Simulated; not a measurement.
# Stack of blue phosphorene under honeycomb GaN, shifted by a third of the diagonal in a perpendicular field

Wanted: the out-of-plane response of the stack of blue phosphorene under honeycomb GaN, shifted by a third of the diagonal. A positive field points along +c.

Program: an electronic-structure code. Level of theory: plane-wave DFT, RPBE-D3(BJ), built-in PAW. Results are calculated unless marked as measured.

### Step 1. The starting structure

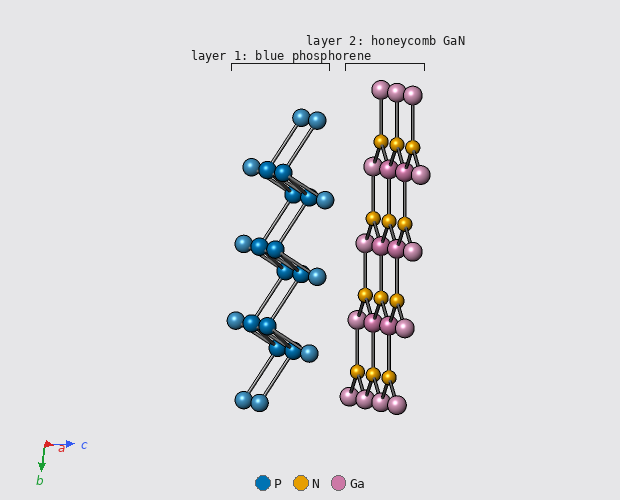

Start, viewed from the side, with the c axis across the page; phosphorus blue, nitrogen orange, gallium pink. 2×3×1 cells are drawn. Some periodic images of atoms are drawn too.

The cell holds 4 atoms: 2 P, 1 N and 1 Ga. Its edges and angles: a = 3.245 Å, b = 3.245 Å, c = 22.440 Å, α = 90.0°, β = 90.0°, γ = 120.0°. Regions: layer 1: blue phosphorene, 2 atoms (2 P); layer 2: honeycomb GaN, 2 atoms (1 N and 1 Ga). Vacuum lies along c.

As a file:

```
P N Ga
1.0
     3.24500    0.00000    0.00000
    -1.62250    2.81025    0.00000
     0.00000    0.00000   22.44000
P N Ga
2 1 1
Direct
  0.66667 0.33333 0.40107
  0.33333 0.66667 0.45633
  0.00000 0.00000 0.59893
  0.66667 0.33333 0.59893
```

### Step 2. Relaxation

The starting cell is a guess, so the in-plane lattice and the atoms are relaxed first, with the slab cut off from its images along the normal. The program lengthens the vector along the normal by itself, so c and the volume that it reports differ from the typed ones.

input.yaml reads:

```yaml
crystal:
  lattice:
    - [3.245, 0.0, 0.0]
    - [-1.6225, 2.8102524353, 0.0]
    - [0.0, 0.0, 22.44]
  atoms:
    - { symbol: P, position: [0.6666666667, 0.3333333333, 0.4010695187] }
    - { symbol: P, position: [0.3333333333, 0.6666666667, 0.4563279857] }
    - { symbol: "N", position: [0.0, 0.0, 0.5989304813] }
    - { symbol: Ga, position: [0.6666666667, 0.3333333333, 0.5989304813] }
  periodic: [true, true, false]
kpoints:
  mp_grid: { grid: [12, 12, 1] }
hamiltonian:
  xc: rpbe
  dispersion: d3bj
scf:
  occupations: { method: fermi_dirac, width: 0.05 }
  convergence: { dr2_threshold: 1.0e-09 }
relax:
  f_tol: 0.004
  max_steps: 90
  cell: {}
output:
  write_potential: true
  write_density: true
  volumetric_format: npy
```

Started as:

```bash
$ dft run input.yaml --threads 2 --pin off --max-ram 3072MiB --backend cpu --events-out ev --progress --plain --runs-dir out
```

Numbers of over 12 decimals in the logs are rounded to 6 here.

The program printed:

```text
Warning: crystal.periodic: the lattice vector that does not repeat stood 0.000° off the slab's normal, 22.440 Å along it as the deck builds it. The run solves the slab on a vector along the normal, 32.680 Å long, with every atom where it was (on the deck's vector they left 18.00 Å outside them, and the widest stretch free of ions among them is 3.20 Å). A fractional position that the run reports is one of the run's ce [...]
Warning: relax.cell: scf.convergence.dr2_threshold = 1e-9 eV is looser than the 1.9183400985e-10 eV advised for a relaxation that steers and ends on the stress (1e-10 eV for each atom of the cell: 4, times the square of relax.cell.stress_2d_tol = 0.05 N/m over 14.4 Å (the atoms' height at the walk's start and 5 Å past either face), 3.463e-2 GPa, over a crystal's default 0.05). What an SCF threshold leaves in a stress goes as its square root, and in the free energy as the threshold itself, and one threshold admits the most on a small cell: [figures from the program's tests cut] Set scf.convergence.dr2_threshold to 1.9183400985e-10 eV or tighter. [rest of the remark cut]
crystal.periodic: the lattice vector that does not repeat stood 0.000° off the slab's normal, 22.440 Å along it as the deck builds it. The run solves the slab on a vector along the normal, 32.680 Å long, with every atom where it was (on the deck's vector they left 18.00 Å outside them, and the widest stretch free of ions among them is 3.20 Å). A fractional position that the run reports is one of the run's cell, which [...]
Engine: dft, aarch64-unknown-linux-gnu
Pseudopotentials: kind: paw
Pseudopotential: P, paw, valence charge 5, recommended cutoff 420 eV (normal), P.paw
Pseudopotential: N, paw, valence charge 5, recommended cutoff 420 eV (normal), N.paw
Pseudopotential: Ga, paw, valence charge 13, recommended cutoff 420 eV (normal), Ga.paw
Functional definition: RPBE
  parameter kappa = 0.804
  parameter beta = 0.066725
  exchange = rpbe_x(kappa = kappa, mu = beta*pi^2/3)
  correlation = pbe_c(beta = beta)
Crystal: 4 atoms, lattice volume = 298.018 Å³
Basis set: ecut = 420 eV, 5929 PW (Γ), exchange–correlation on 48×48×450 points (8 copies of the dense FFT grid, shifted against one another)
Bands: 18, of which v1, the nominal top of the filled ones, is band 14 counted from 1 (13 counted from 0)
Symmetry: 6 space group operations
Space group: P3m1 (ITA 156), of the structure as read, at distance tolerance 6.7e-5 Å
k-points: 19 of 144 (time reversal used)
Non-local potential: P, projectors of the file, l = 0: 2, l = 1: 2, l = 2: 2
Non-local potential: N, projectors of the file, l = 0: 2, l = 1: 2, l = 2: 1
Non-local potential: Ga, projectors of the file, l = 0: 2, l = 1: 2, l = 2: 3, l = 3: 1
PAW form: soft (Blöchl's): semilocal exchange-correlation on the pseudo side does not see the compensation charge
PAW frozen core: P, regenerated for the run's functional, and the local potential with it (the file was generated under x = pbe(κ = 0.804, μ = 0.219515), c = pbe(β = 0.066725))
PAW frozen core: N, regenerated for the run's functional, and the local potential with it (the file was generated under x = pbe(κ = 0.804, μ = 0.219515), c = pbe(β = 0.066725))
PAW frozen core: Ga, regenerated for the run's functional, and the local potential with it (the file was generated under x = pbe(κ = 0.804, μ = 0.219515), c = pbe(β = 0.066725))
PAW one-centre angular grid: P, 110 points (default); XC on 64 Gauss nodes
PAW one-centre angular grid: N, 110 points (default); XC on 64 Gauss nodes
PAW one-centre angular grid: Ga, 590 points (default); XC on 64 Gauss nodes
Initial density: superposition of atomic densities (neutral atoms: chi_scale 0, normalization atom), corrected by the library's trained network
Initial wavefunctions: pseudopotential atomic-orbital guess
Functional: x = rpbe, c = pbe(β = 0.066725)
SCF iter   1: F=—  HF=-5695.781670 eV  |F-HF|=—  |Δ(HF+E_count)|=         —  Δρ=2.36e-3  dr2=5.28e-2  ethr=1.77e-3  ⟨swp⟩=11.6  Hψ=2935  notcnv=0
preconditioner: auto → Resta (q_TF=auto, 1.840 Å⁻¹)  ε∞=1.9  [insulator: Δε(μ)=1.790 eV  Ē_g=12.325 eV  σ=0.050 eV  W_gap=1.00  n_scr=18 (ndim 8)  ℏωp=11.4 eV  f_vac=0.737  D(μ)=0.00/eV (n_scr^D=0)  ε∞_Penn≈1.9  vacuum switching on, ρ_ref=1.1e-2 e/Å³]
SCF iter   2: F=—  HF=-5695.777947 eV  |F-HF|=—  |Δ(HF+E_count)|=   3.72e-3  Δρ=1.61e-3  dr2=3.77e-2  ethr=1.89e-4  ⟨swp⟩=4.5  Hψ=980  notcnv=0
SCF iter   3: F=—  HF=-5695.773786 eV  |F-HF|=—  |Δ(HF+E_count)|=   4.16e-3  Δρ=9.20e-4  dr2=5.40e-3  ethr=1.35e-4  ⟨swp⟩=3.2  Hψ=586  notcnv=0
SCF iter   4: F=—  HF=-5695.773482 eV  |F-HF|=—  |Δ(HF+E_count)|=   3.04e-4  Δρ=4.06e-4  dr2=5.13e-4  ethr=1.93e-5  ⟨swp⟩=3.1  Hψ=599  notcnv=0
SCF iter   5: F=—  HF=-5695.773658 eV  |F-HF|=—  |Δ(HF+E_count)|=   1.76e-4  Δρ=1.44e-4  dr2=4.50e-5  ethr=1.83e-6  ⟨swp⟩=3.1  Hψ=704  notcnv=0
SCF iter   6: F=—  HF=-5695.773694 eV  |F-HF|=—  |Δ(HF+E_count)|=   3.61e-5  Δρ=6.78e-5  dr2=1.17e-5  ethr=1.61e-7  ⟨swp⟩=2.9  Hψ=717  notcnv=0
SCF iter   7: F=—  HF=-5695.773708 eV  |F-HF|=—  |Δ(HF+E_count)|=   1.42e-5  Δρ=1.46e-5  dr2=1.17e-6  ethr=4.18e-8  ⟨swp⟩=2.9  Hψ=714  notcnv=0
SCF iter   8: F=—  HF=-5695.773653 eV  |F-HF|=—  |Δ(HF+E_count)|=   5.54e-5  Δρ=5.65e-6  dr2=6.81e-8  ethr=4.18e-9  ⟨swp⟩=3.0  Hψ=670  notcnv=0
SCF iter   9: F=—  HF=-5695.773653 eV  |F-HF|=—  |Δ(HF+E_count)|=   2.05e-7  Δρ=1.89e-6  dr2=9.72e-9  ethr=2.43e-10  ⟨swp⟩=3.2  Hψ=763  notcnv=0
SCF iter  10: F=-5695.773653 eV  HF=-5695.773653 eV  |F-HF|=1.72e-9  |Δ(HF+E_count)|=   7.45e-9  Δρ=3.78e-7  dr2=5.97e-10  ethr=3.57e-12  ⟨swp⟩=9.6  Hψ=3184  notcnv=0
SCF 1 converged in 10 iterations: F = -5695.773653 eV  dr2 = 5.97e-10
  greatest PAW one-centre occupation: 0.995 electrons in one spin orbital (limit 2), on the Ga atom at site 3 (counted from 0), in its partial waves of l = 2
relax step   1: F+E_penalty+E_count = -5695.77365285 eV  Δ(F+E_penalty+E_count) = +0.000e0 eV  max|allowed force component| = 3.490e-1 eV/Å  Δτ_max = 0.0000 Å  P = -7.005 N/m  Ω = 298.018 Å³  fix = [c, alpha, beta]  reactions: c +0.000 N/m  (10 SCF iters, accepted)
Crystal: 4 atoms, lattice volume = 289.626 Å³
Basis set: ecut = 420 eV, 5737 PW (Γ), exchange–correlation on 48×48×450 points (8 copies of the dense FFT grid, shifted against one another)
Initial density: handed on by an earlier stage of this run
Initial wavefunctions: those handed on with the density
iter 1 solved again at ethr=9.30e-4 eV; its pass at ethr=3.10e-3 eV (dr2=2.60e-1 eV) is discarded
[...]
SCF 3 converged in 11 iterations: F = -5696.091905 eV  dr2 = 3.55e-10
relax step   3: F+E_penalty+E_count = -5696.09190453 eV  Δ(F+E_penalty+E_count) = -1.143e-1 eV  max|allowed force component| = 1.615e-1 eV/Å  Δτ_max = 0.1954 Å  P = +0.033 N/m  Ω = 283.990 Å³  energy of the carried Pulay correction = +2.981e-3 eV  fix = [c, alpha, beta]  reactions: c +0.000 N/m  (11 SCF iters, accepted)
[...]
relax step   4: F+E_penalty+E_count = -5696.08674926 eV  Δ(F+E_penalty+E_count) = +5.155e-3 eV  max|allowed force component| = 3.051e-1 eV/Å  Δτ_max = 0.1048 Å  P = +1.237 N/m  Ω = 283.113 Å³  energy of the carried Pulay correction = +3.172e-3 eV  fix = [c, alpha, beta]  (12 SCF iters, rejected (line search))
[...]
relax step   5: F+E_penalty+E_count = -5696.09843624 eV  Δ(F+E_penalty+E_count) = -6.532e-3 eV  max|allowed force component| = 8.773e-2 eV/Å  Δτ_max = 0.0498 Å  P = +0.266 N/m  Ω = 283.755 Å³  energy of the carried Pulay correction = +3.032e-3 eV  fix = [c, alpha, beta]  reactions: c +0.000 N/m  (10 SCF iters, accepted)
[...]
relax step   6: F+E_penalty+E_count = -5696.08952410 eV  Δ(F+E_penalty+E_count) = +8.912e-3 eV  max|allowed force component| = 5.878e-1 eV/Å  Δτ_max = 0.0249 Å  P = -0.314 N/m  Ω = 284.173 Å³  energy of the carried Pulay correction = +2.941e-3 eV  fix = [c, alpha, beta]  (10 SCF iters, rejected (line search))
[...]
relax step   7: F+E_penalty+E_count = -5696.09908044 eV  Δ(F+E_penalty+E_count) = -6.442e-4 eV  max|allowed force component| = 5.818e-3 eV/Å  Δτ_max = 0.0120 Å  P = +0.091 N/m  Ω = 284.243 Å³  energy of the carried Pulay correction = +2.926e-3 eV  fix = [c, alpha, beta]  reactions: c +0.000 N/m  (9 SCF iters, accepted)
[...]
relax step   8: F+E_penalty+E_count = -5696.09906494 eV  Δ(F+E_penalty+E_count) = +1.550e-5 eV  max|allowed force component| = 2.012e-2 eV/Å  Δτ_max = 0.0042 Å  P = +0.003 N/m  Ω = 284.513 Å³  energy of the carried Pulay correction = +2.867e-3 eV  fix = [c, alpha, beta]  reactions: c +0.000 N/m  (9 SCF iters, accepted)
[...]
relax step   9: F+E_penalty+E_count = -5696.09908083 eV  Δ(F+E_penalty+E_count) = -1.589e-5 eV  max|allowed force component| = 3.319e-4 eV/Å  Δτ_max = 0.0007 Å  P = +0.001 N/m  Ω = 284.490 Å³  energy of the carried Pulay correction = +2.872e-3 eV  fix = [c, alpha, beta]  reactions: c +0.000 N/m  (7 SCF iters, accepted)
Initial wavefunctions: pseudopotential atomic-orbital guess (no wavefunctions were taken with the density)
iter 1 solved again at ethr=6.55e-7 eV; its pass at ethr=3.10e-3 eV (dr2=1.83e-4 eV) is discarded
SCF iter   1: F=—  HF=-5696.096883 eV  |F-HF|=—  |Δ(HF+E_count)|=         —  Δρ=5.67e-5  dr2=1.49e-6  ethr=6.55e-7  ⟨swp⟩=5.1  Hψ=4736  notcnv=0
preconditioner: auto → Resta (q_TF=auto, 1.854 Å⁻¹)  ε∞=1.9  [insulator: Δε(μ)=1.404 eV  Ē_g=12.515 eV  σ=0.050 eV  W_gap=1.00  n_scr=18 (ndim 8)  ℏωp=11.6 eV  f_vac=0.759  D(μ)=0.00/eV (n_scr^D=0)  ε∞_Penn≈1.9  vacuum switching on, ρ_ref=1.1e-2 e/Å³]
SCF iter   2: F=—  HF=-5696.096823 eV  |F-HF|=—  |Δ(HF+E_count)|=   6.06e-5  Δρ=3.20e-5  dr2=1.23e-6  ethr=5.30e-9  ⟨swp⟩=3.1  Hψ=849  notcnv=0
SCF iter   3: F=—  HF=-5696.096824 eV  |F-HF|=—  |Δ(HF+E_count)|=   1.51e-6  Δρ=1.94e-5  dr2=3.87e-6  ethr=4.40e-9  ⟨swp⟩=2.8  Hψ=681  notcnv=0  recentre
SCF iter   4: F=—  HF=-5696.096824 eV  |F-HF|=—  |Δ(HF+E_count)|=   5.90e-8  Δρ=5.63e-6  dr2=6.82e-7  ethr=4.40e-9  ⟨swp⟩=2.6  Hψ=468  notcnv=0
SCF iter   5: F=—  HF=-5696.096824 eV  |F-HF|=—  |Δ(HF+E_count)|=   3.77e-8  Δρ=1.29e-6  dr2=3.45e-9  ethr=2.44e-9  ⟨swp⟩=2.3  Hψ=484  notcnv=0
SCF iter   6: F=-5696.096824 eV  HF=-5696.096824 eV  |F-HF|=5.21e-10  |Δ(HF+E_count)|=   2.89e-9  Δρ=9.18e-7  dr2=7.80e-10  ethr=3.57e-12  ⟨swp⟩=16.0  Hψ=3562  notcnv=0
SCF 10 converged in 6 iterations: F = -5696.096824 eV  dr2 = 7.80e-10
relax step  10: F+E_penalty+E_count = -5696.09682432 eV  Δ(F+E_penalty+E_count) = +2.257e-3 eV  max|allowed force component| = 3.947e-4 eV/Å  Δτ_max = 0.0000 Å  P = -0.043 N/m  Ω = 284.490 Å³  fix = [c, alpha, beta]  reactions: c -0.000 N/m  stress off target by 4.26e-2 N/m on what of the cell is left free  SCF on the basis re-selected at this cell (its energy is not comparable with the rows above)  (6 SCF iters)
basis re-selected at this cell: Δ(F+E_penalty+E_count) = +2.257e-3 eV, ΔP = -0.043 N/m vs the last step (what re-selecting the basis moved, of the pressure what is left beyond the Pulay correction that the steps carried, after the strain that the cell walked since its last selection, with what the two solves' SCF thresholds leave and, on support functions, any second-order correction that the steps lacked; it is no m [...]
WARN: The output density's exchange-correlation potential varies sharply where the density is thin. Do not read a vacuum level from v_tot or v_xc, or from such a field of the output density. On a cell that repeats whose density bears no net charge and no dipole along the vacuum's axis use v_es (v_loc + v_h of the components); under efield.dipole_correction with no amplitude use v_es + v_field, which holds any externa [...]
SCF converged after 6 iterations
Free energy (F): -5696.096824 eV
Harris-Foulkes:  -5696.096824 eV  (|F-HF|=5.21e-10)
Internal energy: -5696.096824 eV  (E = F + TS)
E sigma→0 (E₀):  -5696.096824 eV
Entropy (-TS):   -0.000000 eV (-0.000 meV/atom)
Fermi energy:    -4.629516 eV
--- Per-component energies (eV) ---
  E_band       = -393.165272
  E_kinetic    = 390.117673
  E_local      = -54493.221828  (includes V_loc(G=0)·N_el)
  E_nonlocal   = 539.732883
  E_hartree    = 26936.683145
  E_xc         = -253.075268
  E_vxc        = -256.476288  (∫ρ·V_xc dr)
  E_paw        = -3270.155066  (= ΣΔE_a)
  E_vpaw       = -446.684409  (= ΣTr[D̂ρ^β])
  E_aug_tail   = -0.000056  (compensation charges beyond the density's cutoff)
  E_ewald      = 24458.538379
  E_disp       = -4.513225  (pairwise vdW)
  E_core_change = -0.203461  (= ΣΔE_core)
  E_smearing   = -0.000000  (= −TS)
  E_closure    = -0.000000  (closes the sum)
  Σ components = -5696.096824   (vs F -5696.096824, Δ=0.00e0)
--- Forces (eV/Å), atoms counted from 1 ---
  atom   1  P      0.00000000     0.00000000     0.00012674
  atom   2  P      0.00000000    -0.00000000    -0.00039293
  atom   3  N      0.00000000     0.00000000    -0.00002813
  atom   4  Ga     0.00000000    -0.00000000     0.00030150
  max |Σ_I F_I| component: 7.18e-6 eV/Å
--- 2D stress c σ (N/m, compression-positive) ---
       -0.042634       0.000000       0.000000
       -0.000000      -0.042634       0.000000
        0.000000       0.000000      -0.000000
  P = ½ c Tr σ = -0.0426 N/m
--- Band table (eV; the first three rows and the last of 19) ---
  k-point 0: bands = [... 10 lower, -5.9572, -5.9251, -5.9251, -5.7386, -2.1310, -1.8614, -1.8614, -1.3569]
  k-point 1: bands = [... 10 lower, -6.5934, -6.2725, -6.0473, -5.5243, -2.1704, -1.7394, -1.5050, -0.5693]
  k-point 2: bands = [... 10 lower, -7.7237, -6.8889, -6.4249, -5.4021, -2.8720, -1.1022, -0.8343, -0.3211]
  k-point 18: bands = [... 10 lower, -10.5103, -8.0305, -7.7300, -6.2540, -3.7307, -2.3955, -0.6383, 1.9724]
  the weakly bound empty levels are not read free of the cell's end (no_gap_told)
--- Relaxed structure (9 steps of the walk, 7 accepted, 1 SCFs on fresh bases) ---
  F+E_penalty+E_count = -5696.09682432 eV   max|allowed force component| = 3.947e-4 eV/Å   (the final SCF, on the basis selected at the relaxed cell)
  cell:  # Å, volume = 284.4897 Å³
    - [3.170494, 0, 0]
    - [-1.585247, 2.745728, 0]
    - [0, 0, 32.680000]
  atoms:
    - { symbol: P, position: [0.666667, 0.333333, 0.286700] }
    - { symbol: P, position: [0.333333, 0.666667, 0.324888] }
    - { symbol: N, position: [2.3129646345818902e-17, 4.625929269810013e-18, 0.402321] }
    - { symbol: Ga, position: [0.666667, 0.333333, 0.397352] }
```

Elapsed: 2.3 min, on 2 threads of Arm Neoverse N1, shared host; peak memory 0.52 GiB; 3.9 min of CPU time.

Relaxation path:

```tsv
step	energy less that of the first step (eV)	largest force component (eV/Å)	volume (Å³)
1	0.0000	0.3490	298.02
2	-0.2040	0.4902	289.63
3	-0.3183	0.1615	283.99
4	-0.3131	0.3051	283.11
5	-0.3248	0.0877	283.76
6	-0.3159	0.5878	284.17
7	-0.3254	0.0058	284.24
8	-0.3254	0.0201	284.51
9	-0.3254	0.0003	284.49
10*	-0.3232	0.0004	284.49
```

Relaxation steps marked * repeat the geometry before them on a plane-wave basis chosen anew for their cell, so energy and pressure can jump there. Relaxation steps 4, 6 were tried and not accepted.

The run keeps the 6 symmetry operations that it works with, so distortions that break them were not tested.

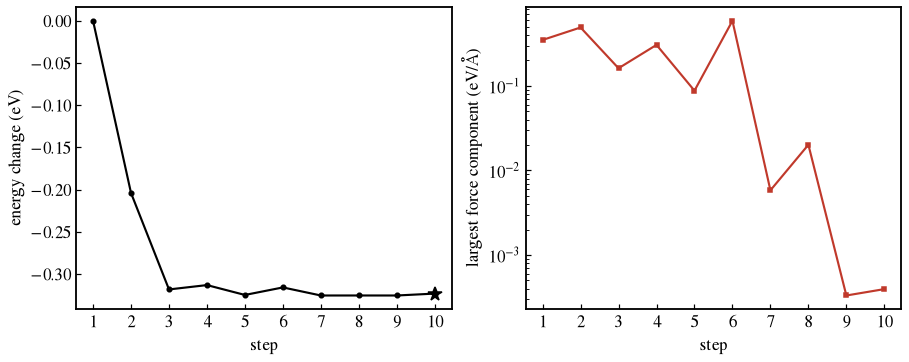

Energy and largest force along the relaxation. Stars mark steps on a basis chosen anew.

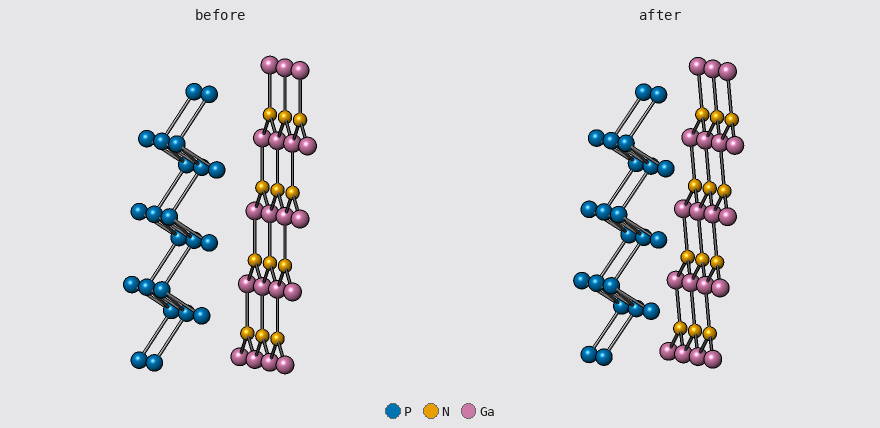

The structure before and after the relaxation, drawn at the same scale.

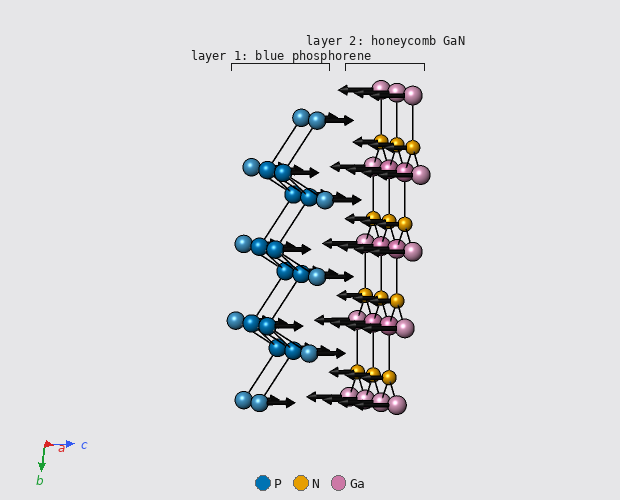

Displacements in the relaxation, exaggerated, measured against the changing cell; the longest in the cell stands for 0.45 Å. 2×3×1 cells are drawn. Some periodic images of atoms are drawn too.

```tsv
cell as run	before	after	change
a (Å)	3.245	3.170	-2.3 %
b (Å)	3.245	3.170	-2.3 %
```

The atoms that moved most (Å, along periodic axes as changes of fractional coordinates times the final cell, across vacuum about the mean position):

```tsv
atom	dx	dy	dz	length
Ga4	0.000	0.000	-0.455	0.455
P2	0.000	0.000	0.377	0.377
P1	0.000	0.000	0.369	0.369
N3	0.000	0.000	-0.292	0.292
```

Final coordinates:

```
P N Ga
1.0
     3.17049    0.00000    0.00000
    -1.58525    2.74573    0.00000
     0.00000    0.00000   32.68000
P N Ga
2 1 1
Direct
  0.66667 0.33333 0.28670
  0.33333 0.66667 0.32489
  0.00000 0.00000 0.40232
  0.66667 0.33333 0.39735
```

The lattice constant a goes from 3.245 to 3.170 Å.

[end of part 1 of 4]

[Logs are printed without paths, hosts, clocks, repeated set-up lines and the standing remarks that a program may print on its own settings, such as how far it seeks lower states.]

[Hosts, paths, dates, database ids (printed as entryN), source tags and the programs' standing remarks are cut or masked in the printed files.]

[Maps of the electrostatic potential energy from the program leave out the sawtooth potential of an applied field or a dipole correction, so their vacuum need not be flat; planar profiles and work functions include it.]
